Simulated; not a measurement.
## Geometry relaxation of BH2Cl2F

System: BH2Cl2F.
Method: RKS B3LYP-D4/def2-SVPD.

The input holds or restrains some coordinates. It belongs to a series of runs on one base structure; here: pulled along the bonds that form and break, towards end A. Figures and captions count atoms from 1; the log counts them from 0 in places.

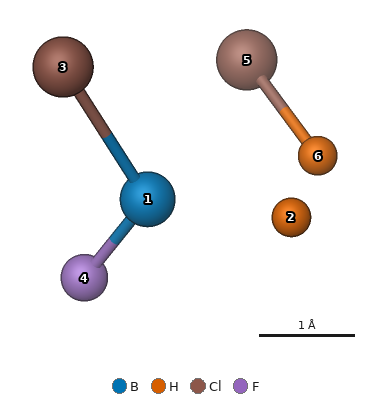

Figure 1. The structure as given in the input (ball-and-stick view, seen at a tilt; atoms are numbered from 1 in the order of the input). Bond lengths as drawn: B–Cl 1.86 Å, B–F 1.32 Å and Cl–H 1.53 Å.

The input:
```yaml
crystal:
  periodic: [false, false, false]
  atoms:
    - { symbol: B, position_ang: [0.0, 0.0, 0.0] }
    - { symbol: H, position_ang: [0.0, 0.0, 1.54] }
    - { symbol: Cl, position_ang: [1.6108, 0.0, -0.93] }
    - { symbol: F, position_ang: [-1.1431, 0.0, -0.66] }
    - { symbol: Cl, position_ang: [0.4543, -1.9988, 0.6811] }
    - { symbol: H, position_ang: [0.1943, -0.8549, 1.6586] }
basis:
  gaussian: { orbitals: def2-SVPD }
hamiltonian:
  xc: b3lyp
  dispersion: d4
relax:
  f_tol: 0.15
  max_steps: 25
  restrain:
    - { distance: [0, 4], at: 3.06, k: 30.0 }
    - { distance: [5, 1], at: 1.86, k: 30.0 }
    - { distance: [0, 1], at: 1.19, k: 30.0 }
    - { distance: [5, 4], at: 1.37, k: 30.0 }
```

Launched with:
```bash
dft run input.yaml --threads 4 --pin off --max-ram 5120MiB --backend cpu --events-out ev --progress --plain --runs-dir out
```

The program's output:
```
The last accepted step is kept in [file] (removed where the run ends without a failure and the disk answers)
Engine: dft, aarch64-unknown-linux-gnu
Functional definition: B3LYP
  parameter a0 = 0.2
  parameter ax = 0.72
  parameter ac = 0.81
  exchange = (1 - a0 - ax)*slater_x + ax*b88_x + a0*exact_x
  correlation = (1 - ac)*vwn_rpa_c + ac*lyp_c
1153 factors; integrals over basis functions are off by at most 2.7e-4 eV
mean field evaluation 1: about -28460.3768 eV, gradient 2.9e1 eV
mean field evaluation 2: about -28458.0037 eV, gradient 4.9e1 eV
mean field evaluation 4: about -28461.8630 eV, gradient 8.3e-1 eV
mean field evaluation 8: about -28461.8887 eV, gradient 2.6e-2 eV
mean field -28461.88868545 eV, -1045.9551170293 hartree, gradient 3.6e-5 eV, S^2 0.000000; 0 other end points of the search recorded, 0 dependent functions left out
the calculation of the forces begins
reference -28461.88893153 eV, -1045.9551260726 hartree; 25, 25 occupied and 88, 88 virtual orbitals, 1153 factors
relax step   1: F+E_penalty+E_count = -28462.10937765 eV  Δ(F+E_penalty+E_count) = +0.000e0 eV  max|allowed force component| = 3.665e0 eV/Å  E_restraint = 28.62627125 eV  max|allowed force component, restraints' pulls added| = 3.341e1 eV/Å  Δτ_max = 0.0000 Å  (26 SCF iters, accepted)
  distance B 0 - Cl 4 = 2.1600 Å
  distance H 5 - H 1 = 0.8847 Å
  distance B 0 - H 1 = 1.5400 Å
  distance H 5 - Cl 4 = 1.5270 Å
these checks for a lower state are left out or cut short: starts, cluster_reference, orbital_swaps, neighbouring_geometries, increment
1154 factors; integrals over basis functions are off by at most 1.1e-3 eV
mean field evaluation 16: about -28461.7097 eV, gradient 2.7e1 eV
mean field -28462.86555552 eV, -1045.9910163423 hartree, gradient 1.6e-5 eV, S^2 0.000000; 0 other end points of the search recorded, 0 dependent functions left out
[... from here on the field's lines of each further geometry are left out, up to the last ...]
relax step   2: F+E_penalty+E_count = -28463.08613531 eV  Δ(F+E_penalty+E_count) = -9.768e-1 eV  max|allowed force component| = 2.402e0 eV/Å  E_restraint = 13.06349075 eV  max|allowed force component, restraints' pulls added| = 2.295e1 eV/Å  Δτ_max = 0.1900 Å  (31 SCF iters, accepted)
relax step   3: F+E_penalty+E_count = -28463.94498072 eV  Δ(F+E_penalty+E_count) = -8.588e-1 eV  max|allowed force component| = 1.867e0 eV/Å  E_restraint = 2.93609114 eV  max|allowed force component, restraints' pulls added| = 1.008e1 eV/Å  Δτ_max = 0.1948 Å  (34 SCF iters, accepted)
relax step   4: F+E_penalty+E_count = -28464.47499337 eV  Δ(F+E_penalty+E_count) = -5.300e-1 eV  max|allowed force component| = 1.608e0 eV/Å  E_restraint = 0.11886397 eV  max|allowed force component, restraints' pulls added| = 2.645e0 eV/Å  Δτ_max = 0.1942 Å  (29 SCF iters, accepted)
relax step   5: F+E_penalty+E_count = -28464.71056710 eV  Δ(F+E_penalty+E_count) = -2.356e-1 eV  max|allowed force component| = 1.260e0 eV/Å  E_restraint = 0.02903965 eV  max|allowed force component, restraints' pulls added| = 1.114e0 eV/Å  Δτ_max = 0.2000 Å  (33 SCF iters, accepted)
relax step   6: F+E_penalty+E_count = -28464.74126454 eV  Δ(F+E_penalty+E_count) = -3.070e-2 eV  max|allowed force component| = 1.206e0 eV/Å  E_restraint = 0.01634159 eV  max|allowed force component, restraints' pulls added| = 1.426e-1 eV/Å  Δτ_max = 0.2000 Å  (34 SCF iters, accepted)
relax step   7: F+E_penalty+E_count = -28464.74497622 eV  Δ(F+E_penalty+E_count) = -3.712e-3 eV  max|allowed force component| = 1.297e0 eV/Å  E_restraint = 0.01853066 eV  max|allowed force component, restraints' pulls added| = 5.073e-1 eV/Å  Δτ_max = 0.1966 Å  (29 SCF iters, accepted)
relax step   8: F+E_penalty+E_count = -28464.76359716 eV  Δ(F+E_penalty+E_count) = -1.862e-2 eV  max|allowed force component| = 9.936e-1 eV/Å  E_restraint = 0.02543642 eV  max|allowed force component, restraints' pulls added| = 2.144e-1 eV/Å  Δτ_max = 0.0854 Å  (29 SCF iters, accepted)
relax step   9: F+E_penalty+E_count = -28464.76373754 eV  Δ(F+E_penalty+E_count) = -1.404e-4 eV  max|allowed force component| = 1.007e0 eV/Å  E_restraint = 0.02439504 eV  max|allowed force component, restraints' pulls added| = 1.877e-1 eV/Å  Δτ_max = 0.0279 Å  (30 SCF iters, accepted)
the calculation of the forces begins
reference -28464.58655541 eV, -1046.0542619216 hartree; 25, 25 occupied and 88, 88 virtual orbitals, 1153 factors
relax step  10: F+E_penalty+E_count = -28464.76087607 eV  Δ(F+E_penalty+E_count) = +2.861e-3 eV  max|allowed force component| = 1.085e0 eV/Å  E_restraint = 0.02028397 eV  max|allowed force component, restraints' pulls added| = 6.431e-3 eV/Å  Δτ_max = 0.0316 Å  (30 SCF iters, accepted)
  distance B 0 - Cl 4 = 3.0649 Å
  distance H 5 - H 1 = 1.8652 Å
  distance B 0 - H 1 = 1.1942 Å
  distance H 5 - Cl 4 = 1.3342 Å
1153 factors; integrals over basis functions are off by at most 8.3e-4 eV
mean field evaluation 96: about -28464.5863 eV, gradient 1.9e-4 eV
```

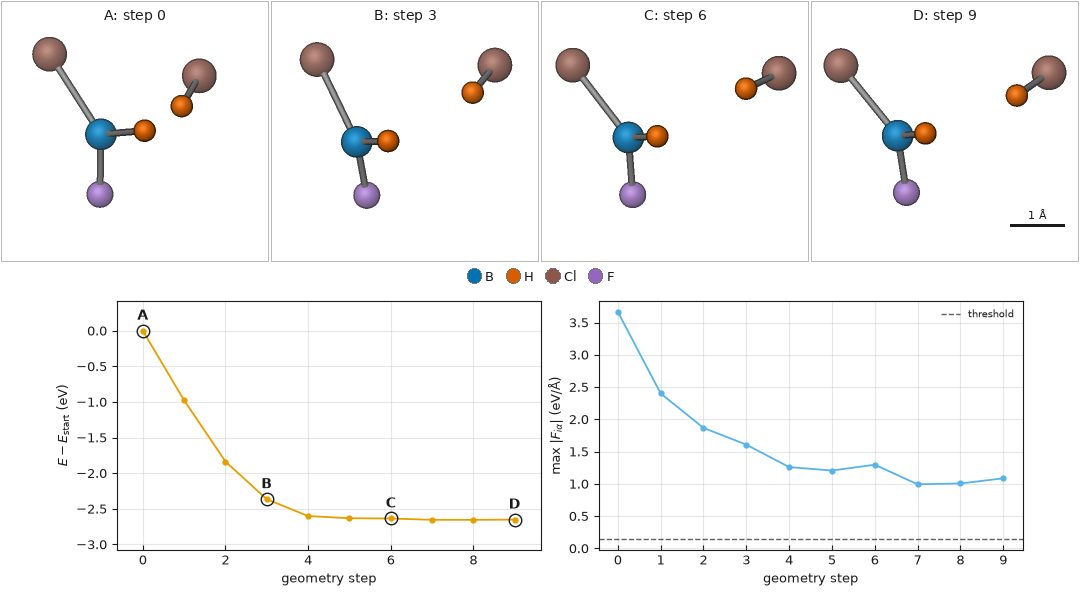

Figure 2. Frames of the restrained relaxation (ball-and-stick view, seen at a tilt) above the curves, on which the letters mark them (the first geometry is step 0 here and step 1 in the log).

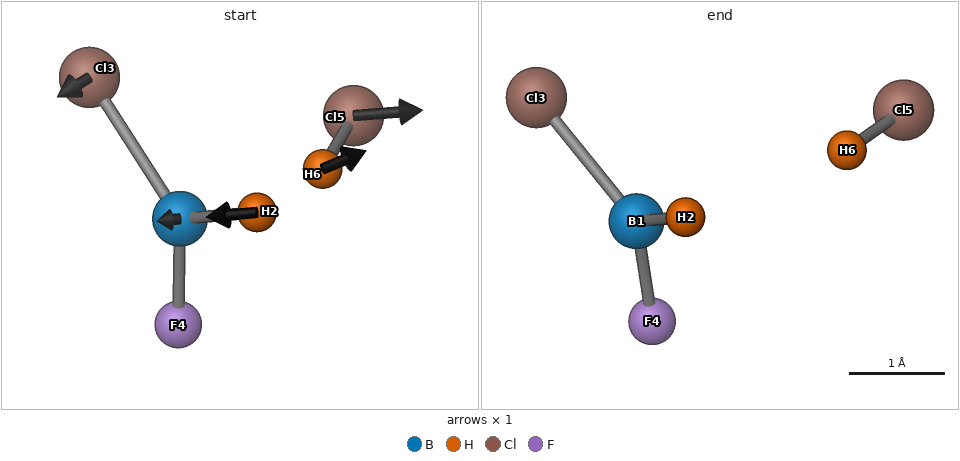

Figure 3. Before (left) and after (right) the restrained relaxation, at one scale (ball-and-stick view, seen at a tilt). The black arrows give the displacements, at true length. Cl5 moves most after the best rigid fit: 0.75 Å. Largest moves by element: Cl 0.75 Å, H 0.57 Å, B 0.26 Å, F 0.07 Å. Among the contacts that change: B1–H2 1.540 → 1.194 Å, Cl5–H6 1.527 → 1.334 Å, B1–Cl3 1.860 → 1.754 Å. New bonds form: B1–H2 (1.54 → 1.19 Å). After 9 geometry steps the energy has fallen by 2.651 eV. Largest force component: 3.7 eV/Å at the start, 1.1 eV/Å at the end. (Atoms are counted from 1 in the order of the input.)

```
mean field -28464.58629311 eV, -1046.0542522821 hartree, gradient 1.4e-5 eV, S^2 0.000000; 1 other end points of the search recorded, 0 dependent functions left out
the calculation of the forces begins
reference -28464.58655541 eV, -1046.0542619216 hartree; 25, 25 occupied and 88, 88 virtual orbitals, 1153 factors
Total energy: -28464.76113838 eV, -1046.0606777273 hartree
Atom 0 at     0.036668     0.248457    -0.055555 Å, force    -0.017605     0.125975    -0.180389 eV/Å
Atom 1 at     0.080862     0.351509     1.133371 Å, force    -0.012921     0.156008     0.066128 eV/Å
Atom 2 at     1.490553     0.462574    -1.013675 Å, force     0.001086     0.002472    -0.001865 eV/Å
Atom 3 at    -1.115166     0.041101    -0.659439 Å, force     0.000851    -0.001277     0.004587 eV/Å
Atom 4 at     0.361843    -2.562083     1.122931 Å, force    -0.066002     0.802200     0.570494 eV/Å
Atom 5 at     0.261540    -1.395258     1.762067 Å, force     0.094591    -1.085377    -0.458955 eV/Å
Dipole moment:     0.016571     0.179611     0.250614 e Å
```

Trajectory as extended XYZ (Å, eV, eV/Å), 10 frames, from step=1 to step=10:
```
6
Properties=species:S:1:pos:R:3:forces:R:3 step=1 energy=-28462.10938
B     0.0000    0.0000    0.0000    1.5360  -2.1230   0.0902
H     0.0000    0.0000    1.5400   -0.6980   3.6654  -1.3638
Cl    1.6108    0.0000   -0.9300   -0.9889   1.7238   0.4328
F    -1.1431    0.0000   -0.6600    0.2972   0.6200   0.8008
Cl    0.4543   -1.9988    0.6811   -0.5204  -2.2792   0.4819
H     0.1943   -0.8549    1.6586    0.3742  -1.6070  -0.4419
6
Properties=species:S:1:pos:R:3:forces:R:3 step=2 energy=-28463.08614
B    -0.0130    0.1197    0.0149    1.1714  -0.9820   0.7372
H    -0.0353    0.1623    1.4477   -0.1262   1.4478  -2.4021
Cl    1.5993    0.0164   -0.9237   -1.3225   1.2865   0.6551
F    -1.1440    0.0072   -0.6541    0.3874   0.5124   0.5104
Cl    0.4792   -2.1468    0.7475   -0.5890  -0.1252   2.0174
H     0.2302   -1.0125    1.6573    0.4789  -2.1394  -1.5180
6
Properties=species:S:1:pos:R:3:forces:R:3 step=3 energy=-28463.94498
B    -0.0324    0.2784    0.0308    0.9973  -1.6802  -0.1224
H    -0.0616    0.3032    1.3158    0.0412   1.0204  -1.7135
Cl    1.5767    0.0299   -0.9112   -1.4644   1.2584   0.7896
F    -1.1390    0.0121   -0.6503    0.4798   0.7848   0.4411
Cl    0.5007   -2.2759    0.8341   -0.4651   0.4840   1.7030
H     0.2719   -1.2013    1.6704    0.4112  -1.8674  -1.0977
6
Properties=species:S:1:pos:R:3:forces:R:3 step=4 energy=-28464.47499
B    -0.0360    0.3441    0.0063    0.8671  -1.6080  -1.4530
H    -0.0541    0.3927    1.1846    0.0376   0.7653   0.3741
Cl    1.5363    0.1093   -0.9035   -1.0327   0.8497   0.5754
F    -1.1424    0.0730   -0.6631    0.1602   0.6119   0.1642
Cl    0.5139   -2.4263    0.9563   -0.2627   0.4683   0.8816
H     0.2985   -1.3465    1.7091    0.2305  -1.0872  -0.5422
6
Properties=species:S:1:pos:R:3:forces:R:3 step=5 energy=-28464.71057
B    -0.0095    0.2386   -0.0082    0.1154   0.1945  -0.4845
H    -0.0324    0.4491    1.1633    0.0461   0.0558   0.2425
Cl    1.5254    0.2533   -0.8815   -0.2717   0.0781   0.0634
F    -1.1456    0.0778   -0.6545    0.1087  -0.0180  -0.0482
Cl    0.4191   -2.5544    1.0771   -0.0773   0.9499   0.5545
H     0.3592   -1.3182    1.5935    0.0788  -1.2602  -0.3277
6
Properties=species:S:1:pos:R:3:forces:R:3 step=6 energy=-28464.74127
B    -0.0026    0.2429   -0.0396    0.0245   0.1353  -0.2102
H    -0.0006    0.3760    1.1460   -0.0970   0.1237   0.1053
Cl    1.5103    0.4251   -0.9113   -0.0053   0.0008  -0.0707
F    -1.1202    0.0231   -0.6985    0.0327   0.0343   0.0279
Cl    0.2329   -2.5677    1.1491    0.2724   0.9121   0.4797
H     0.4965   -1.3530    1.6440   -0.2272  -1.2063  -0.3319
6
Properties=species:S:1:pos:R:3:forces:R:3 step=7 energy=-28464.74498
B     0.0054    0.2406   -0.0623    0.0157   0.2354  -0.4561
H     0.0233    0.3228    1.1266   -0.0556   0.1404   0.0813
Cl    1.5000    0.4298   -0.9811   -0.1377  -0.0423   0.1069
F    -1.1333    0.1109   -0.7189    0.1466  -0.0395   0.1647
Cl    0.3349   -2.5594    1.1253    0.0675   1.0031   0.7140
H     0.3860   -1.3984    1.8002   -0.0364  -1.2970  -0.6107
6
Properties=species:S:1:pos:R:3:forces:R:3 step=8 energy=-28464.76360
B     0.0150    0.2491   -0.0603    0.1427   0.1445  -0.0898
H     0.0501    0.3389    1.1300   -0.0473   0.1657   0.0630
Cl    1.4960    0.4182   -0.9875   -0.0115   0.0127  -0.0277
F    -1.1305    0.0903   -0.6831   -0.1091  -0.0282  -0.0572
Cl    0.3789   -2.5552    1.1223   -0.0446   0.6988   0.5292
H     0.3069   -1.3951    1.7683    0.0700  -0.9936  -0.4175
6
Properties=species:S:1:pos:R:3:forces:R:3 step=9 energy=-28464.76374
B     0.0240    0.2493   -0.0580    0.1120   0.1358  -0.0952
H     0.0643    0.3468    1.1314   -0.0334   0.1627   0.0713
Cl    1.4943    0.4358   -0.9974   -0.0054   0.0110  -0.0272
F    -1.1241    0.0665   -0.6699   -0.0997  -0.0205  -0.0615
Cl    0.3727   -2.5577    1.1221   -0.0543   0.7176   0.5303
H     0.2851   -1.3943    1.7615    0.0808  -1.0065  -0.4178
6
Properties=species:S:1:pos:R:3:forces:R:3 step=10 energy=-28464.76088
B     0.0367    0.2485   -0.0556   -0.0176   0.1260  -0.1804
H     0.0809    0.3515    1.1334   -0.0129   0.1560   0.0661
Cl    1.4906    0.4626   -1.0137    0.0011   0.0025  -0.0019
F    -1.1152    0.0411   -0.6594    0.0009  -0.0013   0.0046
Cl    0.3618   -2.5621    1.1229   -0.0660   0.8022   0.5705
H     0.2615   -1.3953    1.7621    0.0946  -1.0854  -0.4590
```

Key numbers:

```tsv
quantity	value
outcome	converged under the restraints of the input
total energy	−28464.7611 eV
mean-field energy	−28464.5866 eV
largest force (length of the vector) at the end, held atoms and coordinates included	1.182 eV/Å
hardware	4 threads of Arm Neoverse V1, 24 GiB of memory available, shared host
wall time	17 s (CPU time 61 s)
peak memory	0.25 GiB
```
